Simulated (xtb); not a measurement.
Geometry relaxation of C$_{3}$H$_{11}$NSi$_{2}$ (part 1 of 5)

- system: C$_{3}$H$_{11}$NSi$_{2}$, SMILES C=C[SiH2]C[SiH2]N
- method: GFN2-xTB (xtb 6.7.1)

The geometry comes from this level: GFN2-xTB.

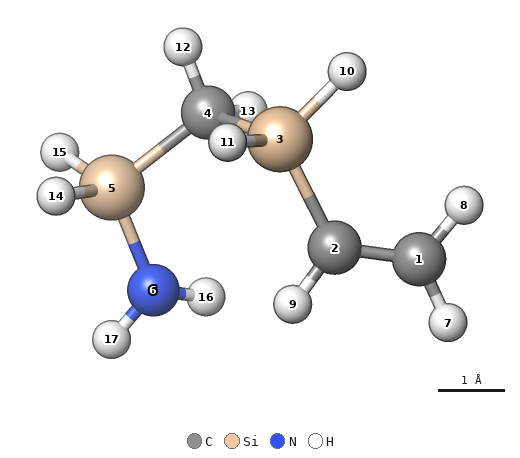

Figure 1. The starting structure (ball-and-stick view, seen at a tilt; atoms are numbered from 1 in the order of the input). Bond lengths as drawn: C–C 1.32 Å, C–H 1.08 to 1.09 Å, C–Si 1.88 to 1.90 Å, H–N 1.01 Å, H–Si 1.46 to 1.48 Å and N–Si 1.72 Å.

Key numbers

```tsv
quantity	value
outcome	converged
electrons treated	36
total energy	−18.371771 hartree
dispersion energy	−0.012568 hartree
basis functions	47
HOMO	−10.28 eV
LUMO	−5.94 eV
zero-point energy	0.126041 hartree
dipole moment	1.62 D
wavenumbers, lowest and highest	31 and 3509 cm⁻¹
hardware	1 thread of Intel Xeon (Granite Rapids), 192 GiB of memory available, shared host
wall time	1.1 s
peak memory	0.067 GiB
```

The input (mol.xyz)
```
17
start
C     -1.552890    -0.779240     2.320920
C     -0.478270    -0.420630     1.637650
Si     0.359630    -1.459700     0.309850
C      0.153280    -0.631700    -1.388960
Si     0.989850     1.056280    -1.613690
N      0.290330     2.124000    -0.454850
H     -2.009650    -0.149060     3.070750
H     -2.028060    -1.734520     2.165700
H     -0.043650     0.550980     1.837650
H     -0.262900    -2.794190     0.281260
H      1.786020    -1.605880     0.633530
H      0.552830    -1.304990    -2.146550
H     -0.910720    -0.533900    -1.608460
H      2.418430     1.024030    -1.295250
H      0.822270     1.479860    -3.018740
H     -0.706570     2.104360    -0.315100
H      0.620080     3.074320    -0.415730
```

Launched with:
```bash
xtb mol.xyz --ohess vtight | tee xtb.out
```

Log
```
* xtb version 6.7.1
   ID    Z sym.   atoms
    1    6 C      1, 2, 4
    2   14 Si     3, 5
    3    7 N      6
    4    1 H      7-17

           -------------------------------------------------
          |                Calculation Setup                |
           -------------------------------------------------

          program call               : xtb mol.xyz --ohess vtight
          coordinate file            : mol.xyz
          omp threads                :                     1

           -------------------------------------------------
          |                 G F N 2 - x T B                 |
           -------------------------------------------------

      * Hamiltonian:
        H0-scaling (s, p, d)           1.850000    2.230000    2.230000
        zeta-weighting                 0.500000
      * Dispersion:
        s8                             2.700000
        a1                             0.520000
        a2                             5.000000
        s9                             5.000000
      * Repulsion:
        kExp                           1.500000    1.000000
        rExp                           1.000000
      * Coulomb:
        alpha                          2.000000
        third order                    shell-resolved
        anisotropic                    true
        a3                             3.000000
        a5                             4.000000
        cn-shift                       1.200000
        cn-exp                         4.000000
        max-rad                        5.000000

          ...................................................
          :                      SETUP                      :
          :.................................................:
          :  # basis functions                  47          :
          :  # atomic orbitals                  45          :
          :  # shells                           25          :
          :  # electrons                        36          :
          :  max. iterations                   250          :
          :  Hamiltonian                  GFN2-xTB          :
          :  restarted?                      false          :
          :  GBSA solvation                  false          :
          :  PC potential                    false          :
          :  electronic temp.          300.0000000     K    :
          :  accuracy                    1.0000000          :
          :  -> integral cutoff          0.2500000E+02      :
          :  -> integral neglect         0.1000000E-07      :
          :  -> SCF convergence          0.1000000E-05 Eh   :
          :  -> wf. convergence          0.1000000E-03 e    :
          :  Broyden damping             0.4000000          :
          :  net charge                          0          :
          :  unpaired electrons                  0          :
          ...................................................

 iter      E             dE          RMSdq      gap      omega  full diag
   1    -18.5197050 -0.185197E+02  0.577E+00    3.84       0.0  T
   2    -18.6289362 -0.109231E+00  0.276E+00    4.18       1.0  T
   3    -18.6311543 -0.221817E-02  0.238E+00    4.32       1.0  T
   4    -18.6375371 -0.638272E-02  0.124E+00    4.29       1.0  T
   5    -18.6360613  0.147579E-02  0.589E-01    4.37       1.0  T
   6    -18.6377167 -0.165545E-02  0.279E-01    4.34       1.0  T
   7    -18.6380279 -0.311194E-03  0.692E-02    4.33       1.0  T
   8    -18.6380280 -0.664102E-07  0.489E-02    4.33       1.0  T
   9    -18.6380364 -0.846107E-05  0.178E-02    4.33       1.4  T
  10    -18.6380375 -0.109728E-05  0.611E-03    4.33       4.0  T
  11    -18.6380377 -0.184940E-06  0.221E-03    4.33      11.0  T
  12    -18.6380377 -0.468720E-08  0.936E-04    4.33      25.9  T
  13    -18.6380377 -0.345767E-08  0.300E-04    4.33      80.8  T

   *** convergence criteria satisfied after 13 iterations ***

         #    Occupation            Energy/Eh            Energy/eV
      -------------------------------------------------------------
         1        2.0000           -0.7284948             -19.8234
       ...           ...                  ...                  ...
        12        2.0000           -0.4228088             -11.5052
        13        2.0000           -0.4172026             -11.3527
        14        2.0000           -0.4086854             -11.1209
        15        2.0000           -0.3962050             -10.7813
        16        2.0000           -0.3870182             -10.5313
        17        2.0000           -0.3822087             -10.4004
        18        2.0000           -0.3774877             -10.2720 (HOMO)
        19                         -0.2182377              -5.9386 (LUMO)
        20                         -0.1598767              -4.3505
        21                         -0.1591333              -4.3302
        22                         -0.1514386              -4.1209
        23                         -0.1375052              -3.7417
       ...                                ...                  ...
        45                          0.8256709              22.4676
      -------------------------------------------------------------
                  HL-Gap            0.1592499 Eh            4.3334 eV
             Fermi-level           -0.2978627 Eh           -8.1053 eV

 SCC (total)                   0 d,  0 h,  0 min,  0.012 sec
 SCC setup                      ...        0 min,  0.000 sec (  0.834%)
 Dispersion                     ...        0 min,  0.000 sec (  0.664%)
 classical contributions        ...        0 min,  0.000 sec (  0.256%)
 integral evaluation            ...        0 min,  0.002 sec ( 14.901%)
 iterations                     ...        0 min,  0.006 sec ( 51.452%)
 molecular gradient             ...        0 min,  0.004 sec ( 31.128%)
 printout                       ...        0 min,  0.000 sec (  0.683%)

         :::::::::::::::::::::::::::::::::::::::::::::::::::::
         ::                     SUMMARY                     ::
         :::::::::::::::::::::::::::::::::::::::::::::::::::::
         :: total energy             -18.371733494385 Eh    ::
         :: gradient norm              0.000994441948 Eh/a0 ::
         :: HOMO-LUMO gap              4.333411035747 eV    ::
         ::.................................................::
         :: SCC energy               -18.637983410230 Eh    ::
         :: -> isotropic ES            0.038362760961 Eh    ::
         :: -> anisotropic ES          0.008585772681 Eh    ::
         :: -> anisotropic XC          0.010841516405 Eh    ::
         :: -> dispersion             -0.012578092691 Eh    ::
         :: repulsion energy           0.266249915845 Eh    ::
         :: add. restraining           0.000000000000 Eh    ::
         :: total charge               0.000000000000 e     ::
         :::::::::::::::::::::::::::::::::::::::::::::::::::::

      -----------------------------------------------------------
     |                   =====================                   |
     |                        A N C O P T                        |
     |                   =====================                   |
     |               Approximate Normal Coordinate               |
     |                Rational Function Optimizer                |
      -----------------------------------------------------------
      -----------------------------------------------------------
     |                   =====================                   |
     |                        A N C O P T                        |
     |                   =====================                   |
     |               Approximate Normal Coordinate               |
     |                Rational Function Optimizer                |
      -----------------------------------------------------------

          ...................................................
          :                      SETUP                      :
          :.................................................:
          :   optimization level         verytight          :
          :   max. optcycles                   340          :
          :   ANC micro-cycles                  20          :
          :   degrees of freedom                45          :
          :.................................................:
          :   RF solver                   davidson          :
          :   write xtbopt.log                true          :
          :   linear?                        false          :
          :   energy convergence         0.1000000E-06 Eh   :
          :   grad. convergence          0.2000000E-03 Eh/α :
          :   maxmium RF displ.          1.0000000          :
          :   Hlow (freq-cutoff)         0.1000000E-01      :
          :   Hmax (freq-cutoff)         5.0000000          :
          :   S6 in model hess.         20.0000000          :
          ...................................................

generating ANC from exact Hessian ...
Using Lindh-Hessian (1995)
 Shifting diagonal of input Hessian by    9.5591981024602361E-003
 Lowest  eigenvalues of input Hessian
    0.000000    0.000000    0.000000    0.000000    0.000000    0.000000
    0.010000    0.010519    0.011426    0.012401    0.013696    0.017311
    0.018947    0.020976    0.021319    0.022456    0.024977    0.026834
 Highest eigenvalues
    1.020216    1.031052    1.387128    1.392202    1.560551    1.866348

........................................................................
.............................. CYCLE    1 ..............................
........................................................................

 iter      E             dE          RMSdq      gap      omega  full diag
   1    -18.6380377 -0.186380E+02  0.170E-04    4.33       0.0  T
   2    -18.6380377 -0.225562E-10  0.982E-05    4.33     247.0  T
   3    -18.6380377  0.125588E-10  0.916E-05    4.33     264.7  T
     SCC iter.                  ...        0 min,  0.002 sec
     gradient                   ...        0 min,  0.004 sec
 * total energy  :   -18.3717335 Eh     change       -0.1540812E-09 Eh
   gradient norm :     0.0009945 Eh/α   predicted     0.0000000E+00 (-100.00%)
   displ. norm   :     0.0183523 α      lambda       -0.4374038E-05
   maximum displ.:     0.0097661 α      in ANC's #1, #4, #17, ...

........................................................................
.............................. CYCLE    2 ..............................
........................................................................

 iter      E             dE          RMSdq      gap      omega  full diag
   1    -18.6375046 -0.186375E+02  0.158E-02    4.33       0.0  T
   2    -18.6375046 -0.115123E-07  0.995E-03    4.33       2.4  T
   3    -18.6375046 -0.498312E-08  0.169E-03    4.33      14.4  T
   4    -18.6375046 -0.656360E-09  0.963E-04    4.33      25.2  T
   5    -18.6375046 -0.357485E-09  0.353E-04    4.33      68.7  T
     SCC iter.                  ...        0 min,  0.003 sec
     gradient                   ...        0 min,  0.004 sec
 * total energy  :   -18.3717355 Eh     change       -0.2001821E-05 Eh
   gradient norm :     0.0006588 Eh/α   predicted    -0.2188976E-05 (   9.35%)
   displ. norm   :     0.0270719 α      lambda       -0.4358819E-05
   maximum displ.:     0.0173440 α      in ANC's #4, #1, #3, ...

........................................................................
.............................. CYCLE    3 ..............................
........................................................................

 iter      E             dE          RMSdq      gap      omega  full diag
   1    -18.6371210 -0.186371E+02  0.172E-02    4.33       0.0  T
   2    -18.6371210 -0.192548E-07  0.109E-02    4.33       2.2  T
   3    -18.6371210  0.243619E-07  0.279E-03    4.33       8.7  T
   4    -18.6371210 -0.286819E-07  0.165E-03    4.33      14.7  T
   5    -18.6371210 -0.111422E-08  0.102E-03    4.33      23.7  T
   6    -18.6371210 -0.579181E-08  0.292E-04    4.33      83.0  T
   7    -18.6371210 -0.664997E-10  0.152E-04    4.33     160.1  T
     SCC iter.                  ...        0 min,  0.003 sec
     gradient                   ...        0 min,  0.004 sec
 * total energy  :   -18.3717392 Eh     change       -0.3713970E-05 Eh
   gradient norm :     0.0010768 Eh/α   predicted    -0.2180146E-05 ( -41.30%)
   displ. norm   :     0.0346321 α      lambda       -0.3629693E-05
   maximum displ.:     0.0215111 α      in ANC's #4, #1, #3, ...

........................................................................
.............................. CYCLE    4 ..............................
........................................................................

 iter      E             dE          RMSdq      gap      omega  full diag
   1    -18.6373763 -0.186374E+02  0.199E-02    4.33       0.0  T
   2    -18.6373763 -0.215927E-07  0.129E-02    4.33       1.9  T
   3    -18.6373763 -0.553832E-08  0.264E-03    4.33       9.2  T
   4    -18.6373763  0.100864E-07  0.195E-03    4.33      12.4  T
   5    -18.6373763 -0.136771E-07  0.836E-04    4.33      29.0  T
   6    -18.6373763 -0.350495E-08  0.294E-04    4.33      82.4  T
     SCC iter.                  ...        0 min,  0.003 sec
     gradient                   ...        0 min,  0.004 sec
 * total energy  :   -18.3717435 Eh     change       -0.4317032E-05 Eh
   gradient norm :     0.0005381 Eh/α   predicted    -0.1815479E-05 ( -57.95%)
   displ. norm   :     0.0719579 α      lambda       -0.5252045E-05
   maximum displ.:     0.0436999 α      in ANC's #4, #1, #3, ...

........................................................................
.............................. CYCLE    5 ..............................
........................................................................

 iter      E             dE          RMSdq      gap      omega  full diag
   1    -18.6376137 -0.186376E+02  0.431E-02    4.33       0.0  T
   2    -18.6376138 -0.932524E-07  0.275E-02    4.33       1.0  T
   3    -18.6376138  0.295017E-08  0.555E-03    4.33       4.4  T
   4    -18.6376137  0.259828E-07  0.429E-03    4.33       5.7  T
   5    -18.6376138 -0.575968E-07  0.196E-03    4.33      12.4  T
   6    -18.6376138 -0.204263E-07  0.636E-04    4.33      38.1  T
   7    -18.6376138 -0.375113E-09  0.409E-04    4.33      59.4  T
     SCC iter.                  ...        0 min,  0.003 sec
     gradient                   ...        0 min,  0.004 sec
 * total energy  :   -18.3717491 Eh     change       -0.5579755E-05 Eh
   gradient norm :     0.0004073 Eh/α   predicted    -0.2631239E-05 ( -52.84%)
   displ. norm   :     0.0755721 α      lambda       -0.3541335E-05
   maximum displ.:     0.0453330 α      in ANC's #4, #1, #3, ...

........................................................................
.............................. CYCLE    6 ..............................
........................................................................

 iter      E             dE          RMSdq      gap      omega  full diag
   1    -18.6374663 -0.186375E+02  0.443E-02    4.33       0.0  T
   2    -18.6374664 -0.846938E-07  0.280E-02    4.33       1.0  T
   3    -18.6374664 -0.179638E-07  0.504E-03    4.33       4.8  T
   4    -18.6374664  0.116455E-07  0.403E-03    4.33       6.0  T
   5    -18.6374664 -0.302915E-07  0.139E-03    4.33      17.5  T
   6    -18.6374664 -0.903689E-08  0.563E-04    4.33      43.1  T
   7    -18.6374664 -0.693788E-09  0.404E-04    4.33      60.1  T
     SCC iter.                  ...        0 min,  0.003 sec
     gradient                   ...        0 min,  0.003 sec
 * total energy  :   -18.3717523 Eh     change       -0.3187935E-05 Eh
   gradient norm :     0.0003183 Eh/α   predicted    -0.1774322E-05 ( -44.34%)
   displ. norm   :     0.0412817 α      lambda       -0.1503023E-05
   maximum displ.:     0.0252394 α      in ANC's #1, #4, #3, ...
```
